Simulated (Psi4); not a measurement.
# ZnF2 (SMILES [F][Zn][F]), run twice

Aim: the vertical excitations of ZnF2 at CIS/pcSseg-1 (save jk yes).

Program for the calculation: Psi4 1.11.

1 further run of the same task is left out (set aside as unsound or not needed).

**1. Starting point**

ZnF2 has 3 atoms, charge 0, and is taken as a singlet. As SMILES, `[F][Zn][F]`. Geometry: a GFN1-xTB relaxation, a rough one for these elements and not checked as a minimum.

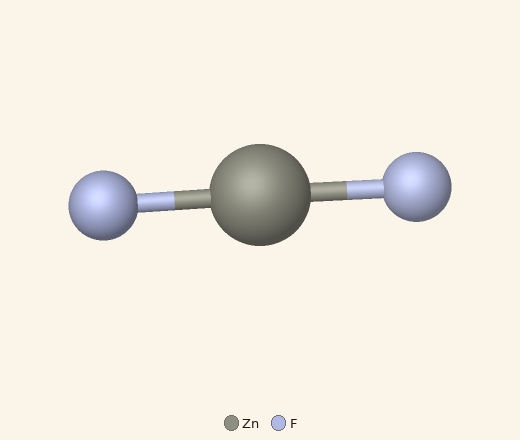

Viewed from a chosen angle; zinc grey, fluorine light blue.

**2. First attempt**

Contents of calc.py:

```python
import psi4

psi4.set_memory(1600000000)
psi4.set_num_threads(1)
psi4.set_output_file('f2zn.out', False)

geom = psi4.geometry("""
0 1
Zn    -0.009230    -0.005300    -0.000580
F     -0.012290    -0.018300     1.657000
F      0.021520     0.023590    -1.656420
units angstrom
symmetry c1
""")

psi4.set_options({
    'basis': 'pcSseg-1',
    'scf_type': 'pk',
    'save_jk': True,
    'docc': [26],
})

from psi4.driver.procrouting.response.scf_response import tdscf_excitations
e_tot, wfn = psi4.energy('scf', return_wfn=True)
states = tdscf_excitations(wfn, states=3, tda=True)
for k, s in enumerate(states, 1):
    print(f"root {k}: {s['EXCITATION ENERGY'] * 27.211386:.4f} eV  f = {s['OSCILLATOR STRENGTH (LEN)']:.4f}  {s['SYMMETRY']}")
print('E =', round(e_tot, 9))
```

The run is started by

```sh
$ python calc.py
```

f2zn.out:

```text
Psi4 1.11 release

   => Loading Basis Set <=

    Name: PCSSEG-1
    Role: ORBITAL
    Keyword: BASIS
```

The script printed:

```text
Traceback (most recent call last):
  File "calc.py", line 24, in <module>
    e_tot, wfn = psi4.energy('scf', return_wfn=True)
RuntimeError:
Fatal Error: Got 26 alpha electrons, expected 24.
DOCC and SOCC must specify the occupation of all electrons or none.
```

Run time: 1.3 s. Hardware: 1 thread of AMD EPYC 7B13 (Zen 3), shared host; peak memory 0.14 GiB.

**3. Reading the log**

The input was rejected.

The log says `Fatal Error: Got 26 alpha electrons, expected 24.`. Cause: the orbital occupation or active space doesn't match the electron count or the lowest state. To mend it: docc at its default in place of (26).

**4. The mended input**

Contents of f2zn.py:

```python
import psi4

psi4.set_memory(1600000000)
psi4.set_num_threads(1)
psi4.core.set_output_file('f2zn.out', False)

molecule = psi4.geometry("""
0 1
Zn    -0.009230    -0.005300    -0.000580
F     -0.012290    -0.018300     1.657000
F      0.021520     0.023590    -1.656420
units angstrom
symmetry c1
""")

psi4.set_options(dict(basis='pcSseg-1', scf_type='pk', save_jk=True))

from psi4.driver.procrouting.response.scf_response import tdscf_excitations
e, wfn = psi4.energy("scf", return_wfn=True)
states = tdscf_excitations(wfn, states=3, tda=True)
for k, s in enumerate(states, 1):
    print(f"root {k}: {s['EXCITATION ENERGY'] * 27.211386:.4f} eV  f = {s['OSCILLATOR STRENGTH (LEN)']:.4f}  {s['SYMMETRY']}")
print(f'total energy {e:.8f} hartree = {e * 27.211386:.5f} eV')
```

The run is started by

```sh
$ python f2zn.py
```

f2zn.out (excerpt; [...] marks lines left out):

```text
[...]
  Running in c1 symmetry.
[...]
  Nuclear repulsion =  185.387666656451188
[...]
  Multiplicity = 1
[...]
  Nalpha       = 24
  Nbeta        = 24
[...]
    Number of basis functions: 79
[...]
   @RHF iter   1: -1974.82142895861421   -2.53745e+00   4.53126e-02 ADIIS/DIIS
[...]
   @RHF iter   9: -1976.49617299846068   -2.07569e-07   6.23523e-07 DIIS
[...]
  @RHF Final Energy: -1976.49617299846068
   => Energetics <=
    Nuclear Repulsion Energy =            185.3876666564511879
    One-Electron Energy =               -3133.0218784820058318
    Two-Electron Energy =                 971.1380388270941921
    Total Energy =                      -1976.4961729984606791
[...]
 Multipole Moments:
 ------------------------------------------------------------------------------------
     Multipole            Electronic (a.u.)      Nuclear  (a.u.)        Total (a.u.)
 ------------------------------------------------------------------------------------
 L = 1.  Multiply by 2.5417464519 to convert [e a0] to [Debye]
 Dipole X            :          0.0428388           -0.0032023            0.0396365
 Dipole Y            :         -0.0028369            0.0001745           -0.0026623
 Dipole Z            :          0.0000000           -0.0000000            0.0000000
 Magnitude           :                                                    0.0397258
[...]
**********                               WARNING                                **********
**********       The names of excited state variables changed between 1.5       **********
[...]
**********                               WARNING                                **********
**********  Length-gauge rotatory strengths are **NOT** gauge-origin invariant  **********
[...]
                                    Excitation Energy         Total Energy        Oscillator Strength             Rotatory Strength
[...]
Excited State    1 (1 A):   0.35555 au   128.15 nm f = 0.0000
[...]
Excited State    2 (1 A):   0.35556 au   128.15 nm f = 0.0000
[...]
Excited State    3 (1 A):   0.39142 au   116.40 nm f = 0.0017
[...]
**********                               WARNING                                **********
**********       The names of excited state variables changed between 1.5       **********
[...]
```

Standard output:

```text
root 1: 9.6751 eV  f = 0.0000  A
root 2: 9.6753 eV  f = 0.0000  A
root 3: 10.6511 eV  f = 0.0017  A
total energy -1976.49617300 hartree = -53783.20029 eV
```

Run time: 5.4 s. Hardware: 1 thread of AMD EPYC 7B13 (Zen 3), shared host; peak memory 0.28 GiB.

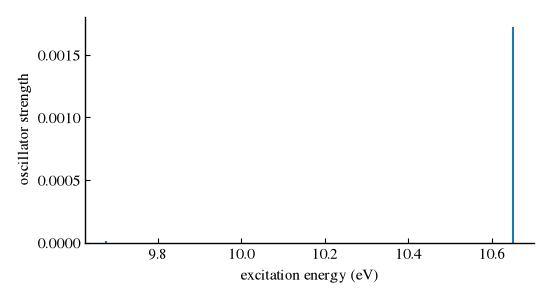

Vertical excitations as sticks.

The roots found:

```tsv
excited state	energy (eV)	strength	label
1	9.675	0.0000	A 1
2	9.675	0.0000	A 1
3	10.651	0.0017	A 1
```

**5. Summary of results**

At CIS/pcSseg-1 (save jk yes):

```
                             quantity           value
    ground-state or mean-field energy  -1976.49617 Eh
 dipole moment (Hartree–Fock density)          0.10 D
  HOMO energy (Hartree–Fock orbitals)       -15.58 eV
  LUMO energy (Hartree–Fock orbitals)         1.55 eV
HOMO–LUMO gap (Hartree–Fock orbitals)        17.13 eV
             lowest excitation energy         9.68 eV
```

What this shows: The basis has no diffuse functions, so Rydberg states are missing or pushed up, and the true lowest state may lie lower.
